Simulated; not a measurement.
**C2H4F3Si (charge +1): density, localisation and related maps**

```xyz
10

C    -2.9373    3.0466    1.5952
C    -2.5149    1.7628    1.2849
F    -0.2906    0.5603    0.0257
F    -2.6376    0.4487   -1.1685
F    -1.3280    2.7345   -1.0168
Si   -1.6179    1.3272   -0.3475
H    -2.6643    3.8953    0.9508
H    -3.5250    3.2552    2.5010
H    -1.7431    2.5042    1.9772
H    -2.8243    0.9581    1.9700
```

Geometry: PBE0-D3(BJ)/def2-SVP.

Theory: isolated molecule in a Gaussian basis; Kohn-Sham density functional theory, functional PBE0.

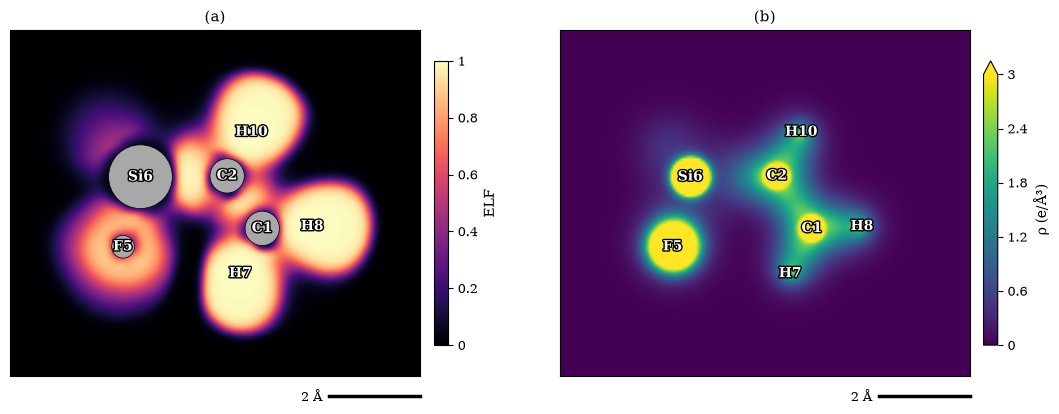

Figure 1. (a) ELF; (b) total electron density on the plane of atoms C2, C1 and H7. Grey discs cover the atomic cores in the ELF map.

Describe what can be read from this map.

The plane passes through C, F, Si and H nuclei. C–C (1.39 Å): ρ at the midpoint is about 2.1 e/Å³; the ELF peaks at about 0.90 between the atoms, as expected for localised, covalent bonding. Si–F (1.59 Å): ρ is about 1.1 e/Å³ halfway; the ELF peaks at about 0.85 in the valence shell of F, 0.6 Å from its nucleus, and is about 0.45 at the midpoint. C–Si (1.91 Å): the density is about 0.93 e/Å³ at the midpoint; the ELF peaks at about 1 between the atoms: a shared electron pair. C–H (1.10 Å): ρ at the midpoint is about 2.1 e/Å³; the ELF climbs to about 1 towards the hydrogen, as it does in any bond to H: a covalent bond by its length. The ELF also peaks beside F5, away from the bonds: lone-pair regions.

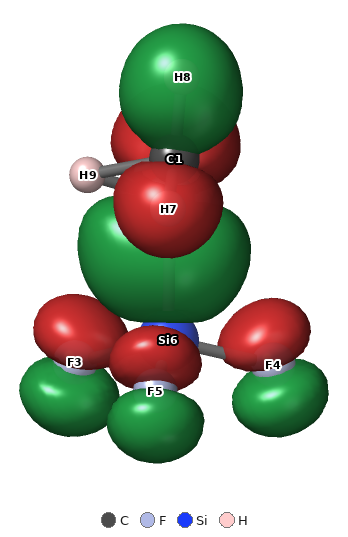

Figure 2. One frontier orbital at ±0.1 Å⁻³ᐟ² (green and red are the two phases), seen at an oblique angle.

Which orbital is it: HOMO or LUMO?

The HOMO, at −16.46 eV. It lies mainly on C2 (about 30 %), Si6 (about 15 %), F3 (about 10 %), C1 (about 10 %), F4 (about 10 %) and F5 (about 10 %).

The run behind this (10 atoms in its input) took 3.9 s (wall time) on 2 threads of Intel Xeon 6975P-C (Granite Rapids). Launch command: `dft run input.yaml --threads 2 --pin off --max-ram 4350MiB --events-out events.jsonl --progress --plain --runs-dir runs`. The host was shared, and the program was a development build.
